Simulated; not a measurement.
# Carriers in GaN, part 2 of 3

Aim: where do the bands of GaN have their extrema, how heavy are electrons and holes, and what Seebeck coefficient follows?

DFT r2SCAN, scalar-relativistic, plane waves, PAW; PAW set soft_1.

So far, gap on the ground-state mesh (eV): step 2 (a first look on a coarse mesh) 2.16; step 3 (relaxing cell and atoms, k-mesh 10×10×10, smearing width 0.02 eV) 2.17. The relaxed cell has a = 4.498 Å (conventional setting).

### 5. Band mesh and path

A mesh of 18×18×18 points at fixed density shows where the extrema lie and feeds the interpolation.

Contents of input.yaml:

```yaml
crystal:
  lattice:
    - [0.0, 2.2490927426, 2.2490927426]
    - [2.2490927426, 0.0, 2.2490927426]
    - [2.2490927426, 2.2490927426, 0.0]
  atoms:
    - { symbol: Ga, position: [0.0, 0.0, 0.0] }
    - { symbol: "N", position: [0.25, 0.25, 0.25] }
kpoints:
  mp_grid: { grid: [10, 10, 10] }
  band_path:
    path:
      - [[0.0, 0.0, 0.0], [-0.5, -0.5, 0.0], [-0.375, -0.375, 0.25]]
      - [[-0.375, 0.0, 0.375], [0.0, 0.0, 0.0], [0.0, 0.0, 0.5], [-0.5, -0.25, 0.25], [-0.5, -0.5, 0.0]]
    npoints: 8
hamiltonian:
  xc: r2scan
  pseudopotentials: { kind: paw, paw: { folder: soft_1 } }
scf:
  occupations: { method: gaussian, width: 0.01 }
  n_extra_bands: 8
output:
  eigenvalues: true
  boltztrap: { nscf_kmesh: [18, 18, 18] }
checkpoint:
  read: start.run
  write: ck
  compress: false
  write_wavefunctions: false
  write_every: 100000
```

Started as:

```console
$ dft run input.yaml --threads 8 --pin off --max-ram 16384MiB --backend cpu --events-out ev --progress --plain --runs-dir out
```

Numbers of over 12 decimals in the logs are rounded to 6 here.

The log of the run:

```text
[...]
Crystal: 2 atoms, lattice volume = 22.754 Å³
Basis set: ecut = 500 eV, 561 PW (Γ), exchange–correlation on 96×96×96 points (64 copies of the dense FFT grid, shifted against one another)
Bands: 17, of which v1, the nominal top of the filled ones, is band 9 counted from 1 (8 counted from 0)
Symmetry: 24 space group operations
[...]
k-points: 47 of 1000 (time reversal used)
[...]
SCF iter   1: F=—  HF=-4176.376029 eV  |F-HF|=—  |Δ(HF+E_count)|=         —  Δρ=3.35e-8  dr2=2.11e-13  dr2_τ=6.61e-14  ethr=8.38e-9  ⟨swp⟩=3.0  Hψ=6407  notcnv=0
eigensolver tolerance schedule: the retry pair's looser diagonalisation over-reported the residual by 7129572.36 of it (diagonalisation noise at an unbounded share of the residual, at the tolerance the schedule requests for it); recorded, not acted on — ethr = c·dr2/N_el stays at c = 1.0e-1
[...]
SCF iter   2: F=-4176.376029 eV  HF=-4176.376029 eV  |F-HF|=9.09e-13  |Δ(HF+E_count)|=  1.47e-10  Δρ=2.73e-8  dr2=1.33e-13  dr2_τ=6.96e-14  ethr=1.00e-12  ⟨swp⟩=2.7  Hψ=1752  notcnv=0
SCF 1 converged in 2 iterations: F = -4176.376029 eV  dr2 = 1.33e-13
[...]
NSCF: frozen V_eff on 50 k-points
[...]
SCF converged after 2 iterations
Free energy (F): -4176.376029 eV
[...]
Internal energy: -4176.376029 eV  (E = F + TS)
E sigma→0 (E₀):  -4176.376029 eV
Fermi energy:    10.534068 eV
[...]
--- Band table (eV; the first three rows and the last of 47) ---
  k-point 0: bands = [... 5 lower, -4.0846, 9.4498, 9.4498, 9.4498, 11.6182, 20.5165, 20.5165, 20.5165, ... 4 higher]
  k-point 1: bands = [... 5 lower, -4.0858, 8.3585, 9.3397, 9.3397, 12.4680, 20.0147, 20.6879, 20.6879, ... 4 higher]
  k-point 2: bands = [... 5 lower, -4.0845, 6.4863, 9.0682, 9.0682, 13.6097, 19.2279, 20.9518, 20.9518, ... 4 higher]
  k-point 46: bands = [... 5 lower, -2.2999, 3.6154, 5.7384, 5.8045, 15.7824, 18.4367, 20.9407, 21.4502, ... 4 higher]
```

Elapsed: 2 s, on 8 threads of Intel Xeon at 2.70GHz, shared host; peak memory 0.41 GiB; 11 s of CPU time.

The electronic bands at the labelled points (eV, zero at the Fermi level of the run; v1 is the highest filled band, c1 the lowest empty one):

```
    point     v3     v2     v1    c1
        Γ  -1.08  -1.08  -1.08  1.08
        X  -7.32  -3.89  -3.89  2.69
        U  -7.04  -5.46  -3.34  4.40
jump to K  -7.04  -5.46  -3.34  4.40
        Γ  -1.08  -1.08  -1.08  1.08
        L  -8.27  -2.09  -2.09  4.14
        W  -6.86  -4.90  -4.81  5.66
        X  -7.32  -3.89  -3.89  2.69
```

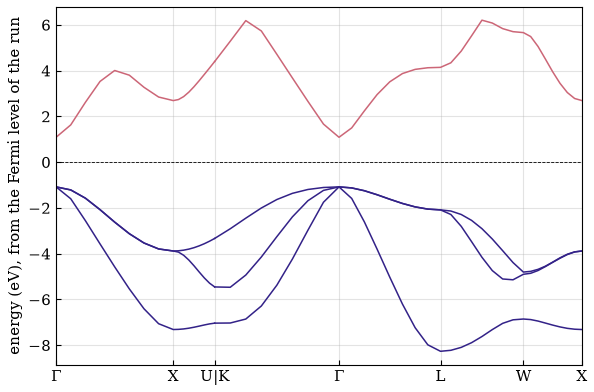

Electronic bands along the path; lines of filled and empty bands in two colours.

The path shows a direct gap of 2.17 eV (valence top at Γ, conduction bottom at Γ).

### 6. Curvature at the band edges

Central differences along 13 directions give the curvature at each extremum. Two step lengths are used, which the caption names.

input.yaml, the sections that differ from step 5:

```yaml
kpoints:
  mp_grid: { grid: [10, 10, 10] }
output:
  eigenvalues: true
  eigenstates:
    kpoints:
      - [0.0, 0.0, 0.0]
      - [0.0, 0.002863634, 0.002863634]
      - [0.002863634, 0.0, 0.002863634]
      - [0.002863634, 0.002863634, 0.0]
      - [0.002024895, 0.002024895, 0.00404979]
      - [-0.002024895, 0.002024895, 0.0]
      - [0.002024895, 0.00404979, 0.002024895]
      - [-0.002024895, 0.0, 0.002024895]
      [... 98 more points cut here ...]
# crystal, hamiltonian, scf, checkpoint: as in step 5
```

The log of the run:

```text
[...]
Crystal: 2 atoms, lattice volume = 22.754 Å³
Basis set: ecut = 500 eV, 561 PW (Γ), exchange–correlation on 96×96×96 points (64 copies of the dense FFT grid, shifted against one another)
Bands: 17, of which v1, the nominal top of the filled ones, is band 9 counted from 1 (8 counted from 0)
Symmetry: 24 space group operations
[...]
k-points: 47 of 1000 (time reversal used)
[...]
SCF iter   2: F=-4176.376029 eV  HF=-4176.376029 eV  |F-HF|=9.09e-13  |Δ(HF+E_count)|=  1.47e-10  Δρ=2.73e-8  dr2=1.33e-13  dr2_τ=6.96e-14  ethr=1.00e-12  ⟨swp⟩=2.7  Hψ=1752  notcnv=0
SCF 1 converged in 2 iterations: F = -4176.376029 eV  dr2 = 1.33e-13
[...]
SCF converged after 2 iterations
Free energy (F): -4176.376029 eV
[...]
Internal energy: -4176.376029 eV  (E = F + TS)
E sigma→0 (E₀):  -4176.376029 eV
Fermi energy:    10.534068 eV
[...]
--- Band table (eV; the first three rows and the last of 47) ---
  k-point 0: bands = [... 5 lower, -4.0846, 9.4498, 9.4498, 9.4498, 11.6182, 20.5165, 20.5165, 20.5165, ... 4 higher]
  k-point 1: bands = [... 5 lower, -4.0858, 8.3585, 9.3397, 9.3397, 12.4680, 20.0147, 20.6879, 20.6879, ... 4 higher]
  k-point 2: bands = [... 5 lower, -4.0845, 6.4863, 9.0682, 9.0682, 13.6097, 19.2279, 20.9518, 20.9518, ... 4 higher]
  k-point 46: bands = [... 5 lower, -2.2999, 3.6154, 5.7384, 5.8045, 15.7824, 18.4367, 20.9407, 21.4502, ... 4 higher]
```

Elapsed: 1.6 s, on 8 threads; peak memory 0.4 GiB.

Numbers from this step:

```
gap                             : 2.168 eV
least direct gap at the extrema : 2.168 eV
```

Principal masses from central differences at 0.008 and 0.03 1/Å; none where several bands meet, where no mass tensor could be fitted or where the gap at the point is too small for a parabola. Band extrema:

```
      band  point  k1  k2  k3  valleys in the zone  degeneracy  E - E_VBM (eV)  direct gap there (eV)  m1 (m_e)  m2 (m_e)  m3 (m_e)  DOS mass of one valley (m_e)  conductivity mass (m_e)  non-parabolicity (1/eV)
conduction      Γ   0   0   0                    1           1           2.168                  2.168     0.171     0.171     0.171                         0.171                    0.171                        -
   valence      Γ   0   0   0                    1           3               0                  2.168         -         -         -                             -                        -                        -
```

Cartesian directions of the cell. Directional masses, by row:

```
      band  point  branch from the edge  offset from the edge (eV)  m along 100 (m_e)  m along 010 (m_e)  m along 001 (m_e)  m along 110 (m_e)  m along 101 (m_e)  m along 011 (m_e)  m along 111 (m_e)
conduction      Γ                     1                          0              0.171              0.171              0.171              0.171              0.171              0.171              0.171
   valence      Γ                     1                          0              0.859              0.859              0.859               5.13               5.13               5.13               1.93
   valence      Γ                     2                          0              0.859              0.859              0.859              0.858              0.858              0.858               1.93
   valence      Γ                     3                          0              0.178              0.178              0.178              0.151              0.151              0.151              0.144
```

The band alignment (eV, zero at the valence-band maximum):

```
              energy (eV)
conduction Γ         2.17
   valence Γ         0.00
   valence Γ         0.00
   valence Γ         0.00
```

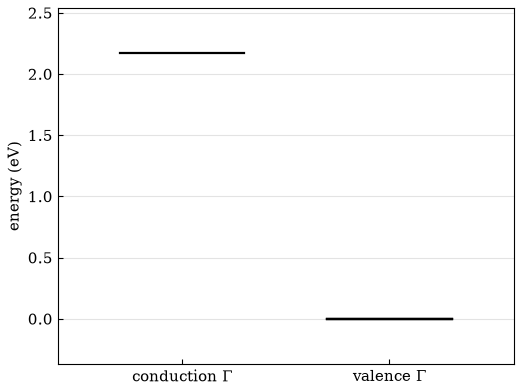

Band alignment.

The refined gap is 2.168 eV, within a few meV of the value on the ground-state mesh. The valence top is threefold here, which spin–orbit coupling would split.

(Continued in part 3 of 3.)

[Launcher and loader lines and one remark on files are left out of these logs.]

[Logs are printed without paths, hosts, clocks, repeated set-up lines and the standing remarks that a program may print on its own settings, such as how far it seeks lower states.]

[Hosts, paths, dates, database ids (printed as entryN), source tags and the programs' standing remarks are cut or masked in the printed files.]
